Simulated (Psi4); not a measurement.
# Geometry relaxation, with input and output: CClFGeN (part 1 of 3)

CClFGeN, multiplicity 2, computed with MP2/def2-SVP, UHF (Psi4 1.11).

The run did not end well. The geometry comes from this level: PBE0-D4/def2-TZVP.

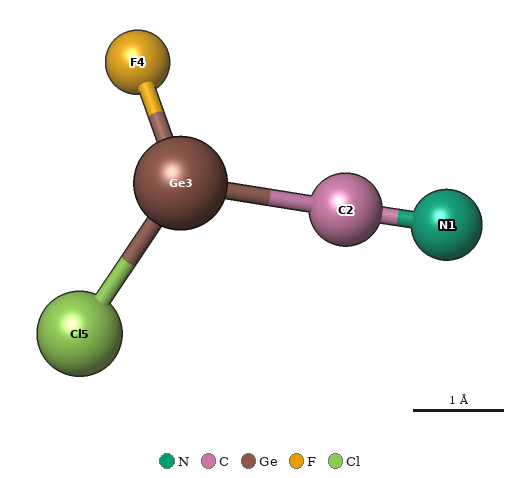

The structure as given in the input (ball-and-stick view, seen on its broad side; atoms are numbered from 1 in the order of the input). Sticks mark near contacts.

### Input file (cclfgen.py)
```python
import psi4

psi4.set_memory(1600000000)
psi4.set_num_threads(1)
psi4.core.set_output_file('cclfgen.out', False)

molecule = psi4.geometry("""
0 2
N      1.169800    -1.332900     1.557000
C      0.647700    -0.755000     0.707300
Ge    -0.063200     0.127200    -0.853400
F     -1.722100    -0.343000    -0.913400
Cl     0.017500     2.230100    -0.539000
""")

psi4.set_options({
    'basis': 'def2-SVP',
    'reference': 'uhf',
    'geom_maxiter': 60,
    'num_frozen_docc': 17,
})

result = psi4.optimize("mp2")
print(f'total energy {result:.8f} hartree = {result * 27.211386:.5f} eV')
print(molecule.to_string(dtype='xyz', units='Angstrom'))
for k, v in sorted(psi4.core.scalar_variables().items()):
    print(f'{k:45s} {v:18.10f}')
```

Launched with:
```bash
python cclfgen.py
```

### Log
```
gradient() will perform analytic gradient computation.
    For method 'MP2', SCF Algorithm Type (re)set to DISK_DF.

   => Loading Basis Set <=

    Name: DEF2-SVP
    Role: ORBITAL
    Keyword: BASIS

         ---------------------------------------------------------
                                   SCF
                              UHF Reference
                        1 Threads,   1525 MiB Core
         ---------------------------------------------------------

  ==> Geometry <==

    Molecular point group: c1
    Full point group: C1

    Geometry (in Angstrom), charge = 0, multiplicity = 2:

       Center              X                  Y                   Z               Mass
    ------------   -----------------  -----------------  -----------------  -----------------
         N            1.251830632000    -1.678244999067     2.005337279894    14.003074004430
         C            0.729730632000    -1.100344999067     1.155637279894    12.000000000000
         GE           0.018830632000    -0.218144999067    -0.405062720106    73.921177761000
         F           -1.640069368000    -0.688344999067    -0.465062720106    18.998403162730
         CL           0.099530632000     1.884755000933    -0.090662720106    34.968852682000

  Running in c1 symmetry.

  Rotational constants: A =      0.12480  B =      0.06913  C =      0.04960 [cm^-1]
  Rotational constants: A =   3741.46464  B =   2072.56857  C =   1487.09486 [MHz]
  Nuclear repulsion =  409.391810612873996

  Charge       = 0
  Multiplicity = 2
  Electrons    = 71
  Nalpha       = 36
  Nbeta        = 35

  ==> Algorithm <==

  SCF Algorithm Type is DISK_DF.
  DIIS enabled.
  MOM disabled.
  Fractional occupation disabled.
  Guess Type is SAD.
  Energy threshold   = 1.00e-10
  Density threshold  = 1.00e-10
  Integral threshold = 1.00e-12

  ==> Primary Basis <==

  Basis Set: DEF2-SVP
    Blend: DEF2-SVP
    Number of shells: 38
    Number of basis functions: 92
    Number of Cartesian functions: 99
    Spherical Harmonics?: true
    Max angular momentum: 2

   => Loading Basis Set <=

    Name: (DEF2-SVP AUX)
    Role: JKFIT
    Keyword: DF_BASIS_SCF

  ==> Integral Setup <==

  ==> DiskDFJK: Density-Fitted J/K Matrices <==

    J tasked:                  Yes
    K tasked:                  Yes
    wK tasked:                  No
    Integrals threads:           1
    Memory [MiB]:             1144
    Algorithm:                Core
    Integral Cache:           SAVE
    Schwarz Cutoff:          1E-12
    Fitting Condition:       1E-10

   => Auxiliary Basis Set <=

  Basis Set: (DEF2-SVP AUX)
    Blend: DEF2-UNIVERSAL-JKFIT
    Number of shells: 173
    Number of basis functions: 623
    Number of Cartesian functions: 801
    Spherical Harmonics?: true
    Max angular momentum: 5

  Minimum eigenvalue in the overlap matrix is 4.0907263195E-03.
  Reciprocal condition number of the overlap matrix is 1.0647914159E-03.
    Using symmetric orthogonalization.

  ==> Pre-Iterations <==

  SCF Guess: Superposition of Atomic Densities via on-the-fly atomic UHF (no occupation information).

   -------------------------
    Irrep   Nso     Nmo
   -------------------------
     A         92      92
   -------------------------
    Total      92      92
   -------------------------

  ==> Iterations <==

                           Total Energy        Delta E     RMS |[F,P]|

   @DF-UHF iter SAD: -2721.10306759087598   -2.72110e+03   0.00000e+00
   @DF-UHF iter   1: -2725.09693734166285   -3.99387e+00   2.23995e-02 DIIS/ADIIS
   @DF-UHF iter   2: -2725.67959732789132   -5.82660e-01   1.68468e-02 DIIS/ADIIS
   @DF-UHF iter   3: -2726.08984260296120   -4.10245e-01   1.06804e-03 DIIS/ADIIS
   @DF-UHF iter   4: -2726.09623792635284   -6.39532e-03   4.55932e-04 DIIS/ADIIS
   @DF-UHF iter   5: -2726.09751772536447   -1.27980e-03   1.76837e-04 DIIS/ADIIS
   @DF-UHF iter   6: -2726.09803515267276   -5.17427e-04   8.60069e-05 DIIS
   @DF-UHF iter   7: -2726.09814402230131   -1.08870e-04   4.08984e-05 DIIS
   @DF-UHF iter   8: -2726.09817492001821   -3.08977e-05   1.91563e-05 DIIS
   @DF-UHF iter   9: -2726.09818225001573   -7.33000e-06   1.04076e-05 DIIS
   @DF-UHF iter  10: -2726.09818503862789   -2.78861e-06   6.82198e-06 DIIS
   @DF-UHF iter  11: -2726.09818685923665   -1.82061e-06   5.11089e-06 DIIS
   @DF-UHF iter  12: -2726.09818838525689   -1.52602e-06   3.77010e-06 DIIS
   @DF-UHF iter  13: -2726.09818941447020   -1.02921e-06   2.83648e-06 DIIS
   @DF-UHF iter  14: -2726.09818996515378   -5.50684e-07   2.44752e-06 DIIS
   @DF-UHF iter  15: -2726.09819033636450   -3.71211e-07   2.25172e-06 DIIS
   @DF-UHF iter  16: -2726.09819089018947   -5.53825e-07   1.98108e-06 DIIS
   @DF-UHF iter  17: -2726.09819157149195   -6.81302e-07   1.60952e-06 DIIS
   @DF-UHF iter  18: -2726.09819218455186   -6.13060e-07   1.08337e-06 DIIS
   @DF-UHF iter  19: -2726.09819240590514   -2.21353e-07   6.05490e-07 DIIS
   @DF-UHF iter  20: -2726.09819245803055   -5.21254e-08   2.70317e-07 DIIS
   @DF-UHF iter  21: -2726.09819246245161   -4.42105e-09   1.10529e-07 DIIS
   @DF-UHF iter  22: -2726.09819246277675   -3.25144e-10   4.69652e-08 DIIS
   @DF-UHF iter  23: -2726.09819246281131   -3.45608e-11   2.44298e-08 DIIS
   @DF-UHF iter  24: -2726.09819246282132   -1.00044e-11   1.57005e-08 DIIS
   @DF-UHF iter  25: -2726.09819246282905   -7.73070e-12   1.04936e-08 DIIS
   @DF-UHF iter  26: -2726.09819246283178   -2.72848e-12   7.66070e-09 DIIS
   @DF-UHF iter  27: -2726.09819246283269   -9.09495e-13   5.19768e-09 DIIS
   @DF-UHF iter  28: -2726.09819246283587   -3.18323e-12   2.95908e-09 DIIS
   @DF-UHF iter  29: -2726.09819246283723   -1.36424e-12   2.06464e-09 DIIS
   @DF-UHF iter  30: -2726.09819246283405    3.18323e-12   1.72208e-09 DIIS
   @DF-UHF iter  31: -2726.09819246283860   -4.54747e-12   1.58017e-09 DIIS
   @DF-UHF iter  32: -2726.09819246283678    1.81899e-12   1.45999e-09 DIIS
   @DF-UHF iter  33: -2726.09819246283678    0.00000e+00   1.25148e-09 DIIS
   @DF-UHF iter  34: -2726.09819246283723   -4.54747e-13   8.32073e-10 DIIS
   @DF-UHF iter  35: -2726.09819246283541    1.81899e-12   4.54337e-10 DIIS
   @DF-UHF iter  36: -2726.09819246283814   -2.72848e-12   2.49102e-10 DIIS
   @DF-UHF iter  37: -2726.09819246283769    4.54747e-13   1.25586e-10 DIIS
   @DF-UHF iter  38: -2726.09819246283587    1.81899e-12   5.92280e-11 DIIS
  Energy and wave function converged.

  ==> Post-Iterations <==

   @Spin Contamination Metric:   7.938537230E-03
   @S^2 Expected:                7.500000000E-01
   @S^2 Observed:                7.579385372E-01
   @S   Expected:                5.000000000E-01
   @S   Observed:                5.000000000E-01

    Orbital Energies [Eh]
    ---------------------

    Alpha Occupied:

       1A   -405.325217     2A   -104.831587     3A    -52.248658
       4A    -46.350760     5A    -46.348830     6A    -46.348623
       7A    -26.300585     8A    -15.617384     9A    -11.294471
      10A    -10.594912    11A     -8.071487    12A     -8.066451
      13A     -8.066019    14A     -7.311939    15A     -5.291460
      16A     -5.286798    17A     -5.286171    18A     -1.772698
      19A     -1.763147    20A     -1.761252    21A     -1.758834
      22A     -1.758128    23A     -1.556964    24A     -1.239950
      25A     -1.133575    26A     -0.833000    27A     -0.711925
      28A     -0.678596    29A     -0.669002    30A     -0.613149
      31A     -0.574632    32A     -0.533127    33A     -0.514480
      34A     -0.507401    35A     -0.497855    36A     -0.419600

    Alpha Virtual:

      37A      0.073796    38A      0.084476    39A      0.178979
      40A      0.183761    41A      0.223917    42A      0.243937
      43A      0.337961    44A      0.408659    45A      0.466925
      46A      0.548698    47A      0.564502    48A      0.594885
      49A      0.614269    50A      0.700631    51A      0.733702
      52A      0.748300    53A      0.788424    54A      0.834196
      55A      0.862376    56A      0.914213    57A      1.008495
      58A      1.026900    59A      1.040846    60A      1.057266
      61A      1.103006    62A      1.125617    63A      1.142634
      64A      1.203563    65A      1.206585    66A      1.218656
      67A      1.398807    68A      1.500828    69A      1.554119
      70A      1.588631    71A      1.637306    72A      1.868767
      73A      1.874939    74A      1.953627    75A      1.970347
      76A      2.045633    77A      2.560653    78A      2.565497
      79A      2.639551    80A      2.657507    81A      2.749829
      82A      2.777012    83A      2.785296    84A      3.033160
      85A      3.197412    86A      3.207677    87A      3.453422
      88A      3.460798    89A      3.493550    90A      3.514487
      91A      3.683139    92A      3.869125

    Beta Occupied:

       1A   -405.322130     2A   -104.829909     3A    -52.246206
       4A    -46.348327     5A    -46.347994     6A    -46.347179
       7A    -26.296260     8A    -15.614672     9A    -11.292196
      10A    -10.593141    11A     -8.066791    12A     -8.065154
      13A     -8.063497    14A     -7.304050    15A     -5.285715
      16A     -5.284833    17A     -5.278755    18A     -1.770516
      19A     -1.761872    20A     -1.756214    21A     -1.755671
      22A     -1.754551    23A     -1.545101    24A     -1.232833
      25A     -1.119344    26A     -0.800082    27A     -0.690880
      28A     -0.664131    29A     -0.659110    30A     -0.594610
      31A     -0.556055    32A     -0.514297    33A     -0.510401
      34A     -0.498902    35A     -0.493197

    Beta Virtual:

      36A     -0.033148    37A      0.095250    38A      0.112169
      39A      0.194178    40A      0.203085    41A      0.247442
      42A      0.262001    43A      0.359334    44A      0.446357
      45A      0.481854    46A      0.577538    47A      0.592331
      48A      0.619986    49A      0.641009    50A      0.713454
      51A      0.735980    52A      0.752913    53A      0.795562
      54A      0.841138    55A      0.866385    56A      0.923117
      57A      1.014576    58A      1.029374    59A      1.053176
      60A      1.067735    61A      1.111969    62A      1.132795
      63A      1.156854    64A      1.206778    65A      1.213493
      66A      1.223212    67A      1.405771    68A      1.508589
      69A      1.558801    70A      1.597672    71A      1.641805
      72A      1.869243    73A      1.875196    74A      1.959999
      75A      1.977143    76A      2.051788    77A      2.567738
      78A      2.572285    79A      2.649707    80A      2.672607
      81A      2.761478    82A      2.792180    83A      2.796231
      84A      3.040615    85A      3.199911    86A      3.212934
      87A      3.457037    88A      3.464465    89A      3.501598
      90A      3.520451    91A      3.686711    92A      3.876557

    Final Occupation by Irrep:
              A
    DOCC [    35 ]
    SOCC [     1 ]
    NA   [    36 ]
    NB   [    35 ]

  @DF-UHF Final Energy: -2726.09819246283587

   => Energetics <=

    Nuclear Repulsion Energy =            409.3918106128739964
    One-Electron Energy =               -4607.7767590201156054
    Two-Electron Energy =                1472.2867559444057406
    Total Energy =                      -2726.0981924628358684

  UHF NO Occupations:
  HONO-2 :   34  A 1.9988671
  HONO-1 :   35  A 1.9978498
  HONO-0 :   36  A 1.0000000
  LUNO+0 :   37  A 0.0021502
  LUNO+1 :   38  A 0.0011329
  LUNO+2 :   39  A 0.0003396
  LUNO+3 :   40  A 0.0001314

Computation Completed

Properties will be evaluated at   0.000000,   0.000000,   0.000000 [a0]

Properties computed using the SCF density matrix

 Multipole Moments:

 ------------------------------------------------------------------------------------
     Multipole            Electronic (a.u.)      Nuclear  (a.u.)        Total (a.u.)
 ------------------------------------------------------------------------------------

 L = 1.  Multiply by 2.5417464519 to convert [e a0] to [Debye]
 Dipole X            :         -0.9712561            1.2758956            0.3046395
 Dipole Y            :         -0.6458099            0.9737854            0.3279755
 Dipole Z            :         -5.4247768            4.3130105           -1.1117663
 Magnitude           :                                                    1.1984980

 ------------------------------------------------------------------------------------

	total time  =          3 seconds =       0.05 minutes
  Constructing Basis Sets for DFOCC...

   => Loading Basis Set <=

    Name: (DEF2-SVP AUX)
    Role: RIFIT
    Keyword: DF_BASIS_CC

  Module DFOCC Options:
  ----------------------------------------------------------------------------
  ACTIVE                        => (empty)
  BASIS_RELATIVISTIC            => (empty)
  BENCH                         => (empty)
  CC_DIIS_MAX_VECS              => (empty)
  CC_DIIS_MIN_VECS              => (empty)
  CC_LAMBDA                     => (empty)
  CC_MAXITER                    => (empty)
  CC_TYPE                       => (empty)
  CHOLESKY                      => (empty)
  CHOLESKY_TOLERANCE            => (empty)
  CI_TYPE                       => (empty)
  COMPUT_S2                     => (empty)
  CUBEPROP_BASIS_FUNCTIONS      => (empty)
  CUBEPROP_FILEPATH             => (empty)
  CUBEPROP_ISOCONTOUR_THRESHOLD => (empty)
  CUBEPROP_ORBITALS             => (empty)
  CUBEPROP_TASKS                => (empty)
  CUBIC_BASIS_TOLERANCE         => (empty)
  CUBIC_BLOCK_MAX_POINTS        => (empty)
  CUBIC_GRID_OVERAGE            => (empty)
  CUBIC_GRID_SPACING            => (empty)
  CUTOFF                        => (empty)
  DDX                           => (empty)
  DEBUG                         => (empty)
  DERTYPE                       => FIRST           !
  DF_BASIS_CC                   => (empty)
  DIE_IF_NOT_CONVERGED          => (empty)
  DKH_ORDER                     => (empty)
  DOCC                          => (empty)
  DO_DIIS                       => (empty)
  DO_LEVEL_SHIFT                => (empty)
  DO_SCS                        => FALSE           !
  DO_SOS                        => FALSE           !
  E3_SCALE                      => (empty)
  EKT_IP                        => (empty)
  EXTERNAL_POTENTIAL_SYMMETRY   => (empty)
  E_CONVERGENCE                 => 1e-08           !
  FREEZE_CORE                   => (empty)
  FREEZE_CORE_POLICY            => (empty)
  FROZEN_DOCC                   => (empty)
  FROZEN_UOCC                   => (empty)
  HESS_TYPE                     => (empty)
  INTEGRAL_CUTOFF               => (empty)
  INTEGRAL_PACKAGE              => (empty)
  LEVEL_SHIFT                   => (empty)
  LINEQ_SOLVER                  => (empty)
  LITERAL_CFOUR                 => (empty)
  LS_THC_BASIS_TOLERANCE        => (empty)
  LS_THC_DF                     => (empty)
  LS_THC_PRUNING_SCHEME         => (empty)
  LS_THC_RADIAL_POINTS          => (empty)
  LS_THC_SPHERICAL_POINTS       => (empty)
  LS_THC_S_EPSILON              => (empty)
  LS_THC_WEIGHTS_TOLERANCE      => (empty)
  MAT_NUM_COLUMN_PRINT          => (empty)
  MAX_MOGRAD_CONVERGENCE        => (empty)
  MAX_RADIAL_MOMENT             => (empty)
  MBIS_D_CONVERGENCE            => (empty)
  MBIS_MAXITER                  => (empty)
  MBIS_PRUNING_SCHEME           => (empty)
  MBIS_RADIAL_POINTS            => (empty)
  MBIS_SPHERICAL_POINTS         => (empty)
  MOLDEN_WITH_VIRTUAL           => (empty)
  MOLDEN_WRITE                  => (empty)
  MO_DIIS_NUM_VECS              => (empty)
  MO_MAXITER                    => (empty)
  MO_STEP_MAX                   => (empty)
  MP2_AMP_TYPE                  => (empty)
  MP2_OS_SCALE                  => (empty)
  MP2_SOS_SCALE                 => (empty)
  MP2_SOS_SCALE2                => (empty)
  MP2_SS_SCALE                  => (empty)
  MP2_TYPE                      => (empty)
  MP_TYPE                       => (empty)
[... cut ...]
      42A      0.261005    43A      0.359400    44A      0.447678
      45A      0.481098    46A      0.579317    47A      0.592003
      48A      0.620205    49A      0.641062    50A      0.713652
      51A      0.733781    52A      0.750557    53A      0.795507
      54A      0.838743    55A      0.863933    56A      0.920671
      57A      1.014621    58A      1.028032    59A      1.053068
      60A      1.070106    61A      1.112113    62A      1.131830
      63A      1.156765    64A      1.201088    65A      1.212314
      66A      1.221306    67A      1.400475    68A      1.507404
      69A      1.558087    70A      1.595864    71A      1.641982
      72A      1.865877    73A      1.873141    74A      1.958590
      75A      1.975001    76A      2.048909    77A      2.565924
      78A      2.570121    79A      2.644301    80A      2.665252
      81A      2.762261    82A      2.791471    83A      2.797593
      84A      3.037331    85A      3.189624    86A      3.210052
      87A      3.458126    88A      3.464799    89A      3.502550
      90A      3.522681    91A      3.674818    92A      3.870291

    Final Occupation by Irrep:
              A
    DOCC [    35 ]
    SOCC [     1 ]
    NA   [    36 ]
    NB   [    35 ]

  @DF-UHF Final Energy: -2726.09721669016244

   => Energetics <=

    Nuclear Repulsion Energy =            409.2228575696041162
    One-Electron Energy =               -4607.4310503829292429
    Two-Electron Energy =                1472.1109761231625725
    Total Energy =                      -2726.0972166901619858

  UHF NO Occupations:
  HONO-2 :   34  A 1.9986567
  HONO-1 :   35  A 1.9949974
  HONO-0 :   36  A 1.0000000
  LUNO+0 :   37  A 0.0050026
  LUNO+1 :   38  A 0.0013433
  LUNO+2 :   39  A 0.0004630
  LUNO+3 :   40  A 0.0003259

Computation Completed

Properties will be evaluated at   0.000000,   0.000000,   0.000000 [a0]

Properties computed using the SCF density matrix

 Multipole Moments:

 ------------------------------------------------------------------------------------
     Multipole            Electronic (a.u.)      Nuclear  (a.u.)        Total (a.u.)
 ------------------------------------------------------------------------------------

 L = 1.  Multiply by 2.5417464519 to convert [e a0] to [Debye]
 Dipole X            :         -1.0150002            1.3126762            0.2976760
 Dipole Y            :         -0.6442762            0.9734874            0.3292113
 Dipole Z            :         -5.2503164            4.2136232           -1.0366932
 Magnitude           :                                                    1.1277073

 ------------------------------------------------------------------------------------
```

Time and hardware: the Psi4 run behind this (5 atoms in its input) lasted 49 s of wall time on one thread of Intel Xeon 6975P-C (Granite Rapids). The host was shared with other jobs, which can slow a run.
